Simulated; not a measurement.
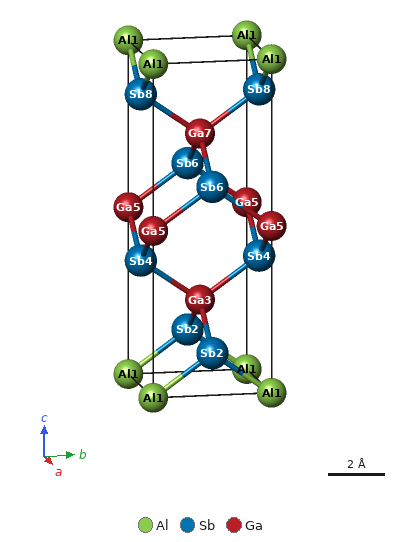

Fig. 1: The structure as given in the input (ball-and-stick view of the cell of the calculation, seen slightly off an axis; atoms are numbered from 1 in the order of the input). An atom can appear more than once, as a periodic image.

# AlGa₃Sb₄: single-point calculation

- system: AlGa₃Sb₄ (P-4m2, 8 atoms in the cell)
- method: DFT, r2SCAN, plane waves, PAW

The structure was built on a prototype by a generator; it need not be a known phase. The run did not end well. The geometry comes from this level: r2SCAN. Figures and captions count atoms from 1; the log counts them from 0 in places.

The input:
```yaml
crystal:
  lattice:
    - [4.3506514387, 0.0, 0.0]
    - [0.0, 4.3506514387, 0.0]
    - [0.0, 0.0, 12.2549804552]
  atoms:
    - { symbol: Al, position: [0.0, 0.0, 0.0] }
    - { symbol: Sb, position: [0.0, 0.5, 0.1260720989] }
    - { symbol: Ga, position: [0.5, 0.5, 0.2510788026] }
    - { symbol: Sb, position: [0.5, 0.0, 0.3755212856] }
    - { symbol: Ga, position: [0.0, 0.0, 0.5] }
    - { symbol: Sb, position: [0.0, 0.5, 0.6244787144] }
    - { symbol: Ga, position: [0.5, 0.5, 0.7489211974] }
    - { symbol: Sb, position: [0.5, 0.0, 0.8739279011] }
kpoints:
  mp_grid: { grid: [6, 6, 2] }
hamiltonian:
  xc: r2scan
scf:
  occupations: { method: fixed }
dielectric: {}
```

Launched with:
```bash
dft run input.yaml --threads 4 --pin off --max-ram 6451MiB --backend cpu --events-out ev --progress --plain --runs-dir out
```

Output:
```
Engine: dft, aarch64-unknown-linux-gnu
Pseudopotentials: kind: paw
Pseudopotential: Al, paw, valence charge 3, recommended cutoff 500 eV (meta_gga), Al.paw
Pseudopotential: Sb, paw, valence charge 15, recommended cutoff 500 eV (meta_gga), Sb.paw
Pseudopotential: Ga, paw, valence charge 13, recommended cutoff 500 eV (meta_gga), Ga.paw
Functional definition: r2SCAN
  parameter k0 = 0.174
  parameter k1 = 0.065
  parameter a1 = 4.9479
  exchange = r2scan_x(k0 = k0, k1 = k1, a1 = a1)
  correlation = r2scan_c
Crystal: 8 atoms, lattice volume = 231.964 Å³
Basis set: ecut = 500 eV, 5877 PW (Γ), exchange–correlation on 128×128×360 points (64 copies of the dense FFT grid, shifted against one another)
Bands: 62, of which v1, the nominal top of the filled ones, is band 51 counted from 1 (50 counted from 0)
Symmetry: 8 space group operations
k-points: 32 of 72 (irreducible under 2 space group operations, time reversal used)
Non-local potential: Al, projectors of the file, l = 0: 2, l = 1: 2, l = 2: 1
Non-local potential: Sb, projectors of the file, l = 0: 2, l = 1: 2, l = 2: 2, l = 3: 2
Non-local potential: Ga, projectors of the file, l = 0: 2, l = 1: 2, l = 2: 3, l = 3: 1
PAW form: soft (Blöchl's): semilocal exchange-correlation on the pseudo side does not see the compensation charge
PAW frozen core: Al, regenerated for the run's functional (the file was generated under x = pbe(κ = 0.804, μ = 0.2195149727645171), c = pbe(β = 0.06672455060314922))
PAW frozen core: Sb, regenerated for the run's functional (the file was generated under x = pbe(κ = 0.804, μ = 0.2195149727645171), c = pbe(β = 0.06672455060314922))
PAW frozen core: Ga, regenerated for the run's functional (the file was generated under x = pbe(κ = 0.804, μ = 0.2195149727645171), c = pbe(β = 0.06672455060314922))
PAW one-centre angular grid: Al, 302 points (default); XC on 160 Gauss nodes
PAW one-centre angular grid: Sb, 590 points (default); XC on 160 Gauss nodes
PAW one-centre angular grid: Ga, 590 points (default); XC on 160 Gauss nodes
Initial density: superposition of atomic densities (neutral atoms: chi_scale 0, normalization atom), corrected by the library's trained network
Initial wavefunctions: pseudopotential atomic-orbital guess
Functional: x = r2scan, c = r2scan; τ floored in thin density (d = 2e-4 eV/Å³)
SCF iter   1: F=—  HF=-37909.586221 eV  |F-HF|=—  |Δ(HF+E_count)|=         —  Δρ=7.00e-3  dr2=5.44e-2  dr2_τ=1.55e-2  ethr=1.77e-3  ⟨swp⟩=5.0  Hψ=6401  notcnv=0  defer=268
preconditioner: auto → Resta (q_TF=auto, 2.379 Å⁻¹)  ε∞=3.0  [insulator: Δε(μ)=0.622 eV  Ē_g=13.626 eV  n_scr=56 (ndim 8)  ℏωp=19.2 eV  f_vac=0.071  ε∞_Penn≈3.0]
SCF iter   2: F=—  HF=-37909.624288 eV  |F-HF|=—  |Δ(HF+E_count)|=   3.81e-2  Δρ=2.15e-3  dr2=7.13e-3  dr2_τ=1.37e-4  ethr=5.33e-5  ⟨swp⟩=2.7  Hψ=3400  notcnv=0  defer=280
SCF iter   3: F=—  HF=-37909.623216 eV  |F-HF|=—  |Δ(HF+E_count)|=   1.07e-3  Δρ=1.64e-3  dr2=3.11e-3  dr2_τ=3.40e-5  ethr=6.99e-6  ⟨swp⟩=2.0  Hψ=2881  notcnv=0  defer=288
SCF iter   4: F=—  HF=-37909.623324 eV  |F-HF|=—  |Δ(HF+E_count)|=   1.07e-4  Δρ=7.25e-4  dr2=7.41e-4  dr2_τ=7.94e-6  ethr=3.05e-6  ⟨swp⟩=2.0  Hψ=1990  notcnv=0  defer=288
SCF iter   5: F=—  HF=-37909.623332 eV  |F-HF|=—  |Δ(HF+E_count)|=   7.81e-6  Δρ=1.67e-4  dr2=6.18e-5  dr2_τ=4.72e-7  ethr=7.26e-7  ⟨swp⟩=2.0  Hψ=2263  notcnv=0  defer=272
SCF iter   6: F=—  HF=-37909.623333 eV  |F-HF|=—  |Δ(HF+E_count)|=   1.82e-6  Δρ=3.47e-5  dr2=4.22e-6  dr2_τ=4.36e-8  ethr=6.06e-8  ⟨swp⟩=2.0  Hψ=2258  notcnv=0  defer=168
SCF iter   7: F=—  HF=-37909.623379 eV  |F-HF|=—  |Δ(HF+E_count)|=   4.57e-5  Δρ=9.40e-6  dr2=3.17e-7  dr2_τ=5.61e-9  ethr=4.14e-9  ⟨swp⟩=2.0  Hψ=2817  notcnv=0  defer=161
SCF iter   8: F=—  HF=-37909.623379 eV  |F-HF|=—  |Δ(HF+E_count)|=   1.39e-7  Δρ=5.85e-6  dr2=6.67e-8  dr2_τ=8.57e-10  ethr=3.10e-10  ⟨swp⟩=2.0  Hψ=2817  notcnv=0  defer=161
SCF iter   9: F=—  HF=-37909.623379 eV  |F-HF|=—  |Δ(HF+E_count)|=   5.18e-8  Δρ=1.87e-6  dr2=7.03e-9  dr2_τ=1.14e-10  ethr=6.54e-11  ⟨swp⟩=2.0  Hψ=2815  notcnv=0  defer=161
SCF iter  10: F=—  HF=-37909.623379 eV  |F-HF|=—  |Δ(HF+E_count)|=   3.59e-9  Δρ=3.60e-7  dr2=3.22e-10  dr2_τ=8.12e-12  ethr=6.89e-12  ⟨swp⟩=2.0  Hψ=2815  notcnv=0  defer=161
SCF iter  11: F=-37909.623379 eV  HF=-37909.623379 eV  |F-HF|=4.37e-11  |Δ(HF+E_count)|=  1.67e-10  Δρ=9.54e-8  dr2=2.96e-11  dr2_τ=7.91e-13  ethr=1.00e-12  ⟨swp⟩=11.7  Hψ=8358  notcnv=0
SCF 1 converged in 11 iterations: F = -37909.623379 eV  dr2 = 2.96e-11
  greatest PAW one-centre occupation: 0.993 electrons in one spin orbital (limit 2), on the Ga atom at site 2 (counted from 0), in its partial waves of l = 2
DFPT response loops at Γ: preconditioner auto → Resta (q_TF=auto, 2.379 Å⁻¹)  ε∞=9.3 (no band partly filled); β = 1.00, the filter's whole step (`scf.mixing.beta` (0.50) is not read by the response loops at its default; to damp them type it under 1.00, their step now; it binds the ground state too); Broyden in place of MSR1
── the response to a field inside a basis, on 14×14×6 k-points: an SCF that follows is theirs, and a resumed run solves both again ──
Bands: 52, of which v1, the nominal top of the filled ones, is band 51 counted from 1 (50 counted from 0)
k-points: 84
Initial density: handed on by an earlier stage of this run
Initial wavefunctions: pseudopotential atomic-orbital guess (no wavefunctions were taken with the density)
Eigensolver: Dense (84 Hₖ)
SCF iter   1: F=—  HF=-37909.121339 eV  |F-HF|=—  |Δ(HF+E_count)|=         —  Δρ=5.19e-4  dr2=5.72e-4  dr2_τ=1.73e-5  ethr=1.00e-1
preconditioner: auto → Resta (q_TF=auto, 2.379 Å⁻¹)  ε∞=3.7  [insulator: Δε(μ)=0.769 eV  Ē_g=11.649 eV  n_scr=56 (ndim 8)  ℏωp=19.2 eV  f_vac=0.063  ε∞_Penn≈3.7]
SCF iter   2: F=—  HF=-37909.121341 eV  |F-HF|=—  |Δ(HF+E_count)|=   2.42e-6  Δρ=2.93e-4  dr2=1.70e-4  dr2_τ=2.58e-6  ethr=5.61e-7
SCF iter   3: F=—  HF=-37909.121386 eV  |F-HF|=—  |Δ(HF+E_count)|=   4.50e-5  Δρ=1.28e-4  dr2=4.25e-5  dr2_τ=4.34e-7  ethr=1.67e-7
SCF iter   4: F=—  HF=-37909.121397 eV  |F-HF|=—  |Δ(HF+E_count)|=   1.08e-5  Δρ=2.60e-5  dr2=2.44e-6  dr2_τ=1.96e-8  ethr=4.17e-8
SCF iter   5: F=—  HF=-37909.121397 eV  |F-HF|=—  |Δ(HF+E_count)|=   6.25e-7  Δρ=7.95e-6  dr2=4.13e-7  dr2_τ=3.52e-9  ethr=2.40e-9
SCF iter   6: F=-37909.121397 eV  HF=-37909.121397 eV  |F-HF|=2.26e-8  |Δ(HF+E_count)|=   1.36e-8  Δρ=2.53e-6  dr2=4.40e-8  dr2_τ=3.10e-10  ethr=4.04e-10
SCF 1 converged in 6 iterations: F = -37909.121397 eV  dr2 = 4.40e-8
  greatest PAW one-centre occupation: 0.993 electrons in one spin orbital (limit 2), on the Ga atom at site 6 (counted from 0), in its partial waves of l = 2
DFPT response loops at Γ: preconditioner auto → Resta (q_TF=auto, 2.379 Å⁻¹)  ε∞=8.8 (no band partly filled); β = 1.00, the filter's whole step (`scf.mixing.beta` (0.50) is not read by the response loops at its default; to damp them type it under 1.00, their step now; it binds the ground state too); Broyden in place of MSR1
Step cancelled. What follows is not a result of the run: it is the report of the run's own solve, on kpoints, which converged after 11 SCF iterations.
Free energy (F): -37909.623379 eV
Harris-Foulkes:  -37909.623379 eV  (|F-HF|=4.37e-11)
Internal energy: -37909.623379 eV  (E = F + TS)
E sigma→0 (E₀):  -37909.623379 eV
Fermi energy:    7.032733 eV
--- Per-component energies (eV) ---
  E_band       = -1074.061537
  E_kinetic    = 1193.088911
  E_local      = -14542.066564  (includes V_loc(G=0)·N_el)
  E_nonlocal   = 2745.325603
  E_hartree    = 6711.445502
  E_xc         = -730.821948
  E_vxc        = -617.222369  (∫ρ·V_xc dr)
  E_paw        = -24897.056827  (= ΣΔE_a)
  E_vpaw       = -3314.238808  (= ΣTr[D̂ρ^β])
  E_aug_tail   = -0.000122  (compensation charges beyond the density's cutoff)
  E_vtau       = 38.160940  (kinetic-family band-sum trace: ∫τ·v_τ [+ j·A + Jᵃ·Aᵃ] dr)
  E_ewald      = -8389.542765
  E_core_change = 0.004830  (= ΣΔE_core)
  E_smearing   = -0.000000  (= −TS)
  E_closure    = 0.000000  (closes the sum)
  Σ components = -37909.623379   (vs F -37909.623379, Δ=0.00e0)
--- Band table (eV; the first three rows and the last of 32) ---
  k-point 0: bands = ["-22.3571", "-22.3554", "-22.3544", "-22.3544", "-22.3510", "-22.3510", "-22.3339", "-22.3329", "-22.3293", "-22.3275", "-22.2406", "-22.2406", "-22.2390", "-22.2378", "-22.2198", "-22.2198", "-22.2047", "-22.2047", "-22.2040", "-22.2032", "-8.3920", "-8.3821", "-8.3541", "-8.3498", "-8.3498", "-8.3455", "-8.3455", "-8.3240", "-8.3240", "-8.3127", "-8.3109", "-8.3006", "-8.3005", "-8.2926", "-8.2833", "-4.6539", "-3.8618", "-3.6908", "-2.1813", "0.3758", "2.9728", "3.3763", "4.4508", "4.4508", "5.3296", "5.3296", "5.4134", "5.4134", "7.0198", "7.0198", "7.0327", "7.7219", "8.2946", "8.4456", "8.5844", "8.8511", "10.1107", "10.1206", "10.1206", "10.1508", "10.2129", "12.7880"]
  k-point 1: bands = ["-22.3571", "-22.3554", "-22.3544", "-22.3544", "-22.3510", "-22.3510", "-22.3339", "-22.3329", "-22.3293", "-22.3275", "-22.2406", "-22.2406", "-22.2390", "-22.2378", "-22.2198", "-22.2198", "-22.2047", "-22.2047", "-22.2040", "-22.2032", "-8.3923", "-8.3816", "-8.3543", "-8.3499", "-8.3499", "-8.3454", "-8.3454", "-8.3240", "-8.3240", "-8.3126", "-8.3111", "-8.3006", "-8.3005", "-8.2926", "-8.2833", "-4.5128", "-4.3335", "-2.9031", "-2.7751", "1.1467", "1.5434", "4.6601", "4.6601", "4.7177", "4.7177", "5.0374", "5.4260", "6.2954", "6.2954", "6.4232", "6.4232", "8.1302", "8.2860", "8.8890", "9.1088", "9.1452", "9.4710", "9.9356", "9.9928", "10.9841", "10.9841", "11.1629"]
  k-point 2: bands = ["-22.3561", "-22.3547", "-22.3544", "-22.3542", "-22.3516", "-22.3513", "-22.3334", "-22.3326", "-22.3295", "-22.3279", "-22.2410", "-22.2406", "-22.2381", "-22.2369", "-22.2202", "-22.2199", "-22.2048", "-22.2043", "-22.2035", "-22.2033", "-8.3897", "-8.3805", "-8.3567", "-8.3534", "-8.3487", "-8.3454", "-8.3442", "-8.3266", "-8.3253", "-8.3110", "-8.3096", "-8.3017", "-8.3009", "-8.2917", "-8.2842", "-4.4605", "-3.7028", "-3.5391", "-2.1838", "0.4426", "2.3817", "2.7237", "3.7674", "4.6259", "5.0764", "5.2320", "5.3281", "5.4455", "5.5209", "6.3527", "6.8981", "8.5121", "8.8103", "9.0584", "9.3927", "9.9242", "10.3157", "10.3770", "10.4870", "10.6357", "11.1731", "12.0366"]
  k-point 31: bands = ["-22.3573", "-22.3564", "-22.3523", "-22.3513", "-22.3482", "-22.3482", "-22.3317", "-22.3317", "-22.3293", "-22.3293", "-22.2438", "-22.2401", "-22.2313", "-22.2313", "-22.2244", "-22.2185", "-22.2063", "-22.2063", "-22.2001", "-22.2001", "-8.3959", "-8.3959", "-8.3696", "-8.3696", "-8.3311", "-8.3302", "-8.3249", "-8.3249", "-8.3174", "-8.3118", "-8.3073", "-8.3066", "-8.3058", "-8.2915", "-8.2874", "-2.1939", "-2.1939", "-2.1585", "-2.1585", "0.1920", "0.1943", "0.1990", "1.2398", "4.0057", "4.0445", "4.0498", "4.0698", "4.1638", "4.1638", "4.1860", "4.1860", "9.1079", "9.3136", "9.3457", "9.3941", "9.3941", "9.6235", "9.6235", "9.7042", "14.3902", "14.4097", "14.4097"]
End of that report.
Error: SIGTERM received: cancelled by the caller after 117 completed visits to k-points in the stopped stage of the field's basis
```

Outcome:

```tsv
quantity	value
outcome	stopped at the time limit
space group (tolerance 0.01 Å)	P-4m2 (115)
hardware	4 threads of Arm Neoverse V1, 24 GiB of memory available, shared host
wall time	4.4 min (CPU time 17 min)
peak memory	3.6 GiB
```

Diagnosis:

The run was cut off by its time limit, so the output is incomplete.
